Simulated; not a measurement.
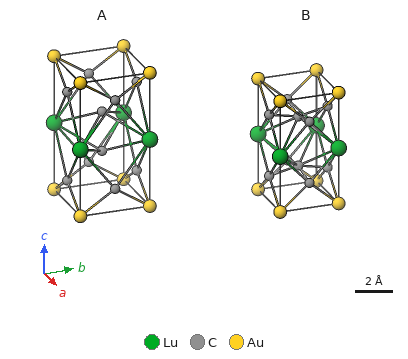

Two geometries of solid LuAuC6 (a generated structure, set up in P4/mmm) (coarse preliminary run), drawn at one scale. One is the start of a relaxation, the other its converged end. A ball-and-stick model of the cell of the calculation, seen from a free direction.

Theory: DFT PBE, scalar-relativistic, plane waves, PAW. (plane-wave cutoff 420 eV; k-point mesh 4 × 4 × 2; occupations gaussian; smearing width 0.1 eV; no spin polarisation; cell and atoms relaxed; force threshold 0.04 eV/Å; at most 70 steps)

Q: Which geometry has the lower energy?

A: Structure B is the relaxed one. The largest moves relative to the cell, 0.49 Å, are those of C atoms. Lu and Au stay in place. The volume changes by −41.2 %, with a = b 4.086 → 3.436 Å (−15.9 %), c 7.942 → 6.606 Å (−16.8 %). Among the contacts that change: C–Lu 3.338 → 2.505 Å, C–C 2.513 → 1.755 Å, Lu–Lu 4.086 → 3.436 Å, C–Lu 3.119 → 2.837 Å. Bond angles that change, for instance: Lu–C–Lu 135.7° → 117.8°, Au–C–Au 113.8° → 98.5°, Lu–C–Lu 81.8° → 74.5°. The space group stays P4/mmm (No. 123). The energy falls by 1195 meV per atom in 11 accepted moves (13 points after the start). The largest force component goes from 0.61 to 0.0042 eV/Å. Pressure: −26.14 GPa at the start and 0.03 GPa at the end. The SCF was repeated twice at an unchanged geometry on a basis and grid sized afresh for the cell, which shifted the energy by 2.6 meV per atom at most.

Limits of the set-up: the k-point mesh may be coarse for a cell with partly filled bands.

The PBE cell relaxation behind this (8 atoms in its input) needed 76 s on one thread of Arm Neoverse V2, with a peak memory of 0.42 GiB. The command was `dft run input.yaml --threads 1 --pin off --max-ram 2048MiB --backend cpu --events-out ev --progress --plain --runs-dir out`. The host was shared, so the time is rough. The program was a development build.
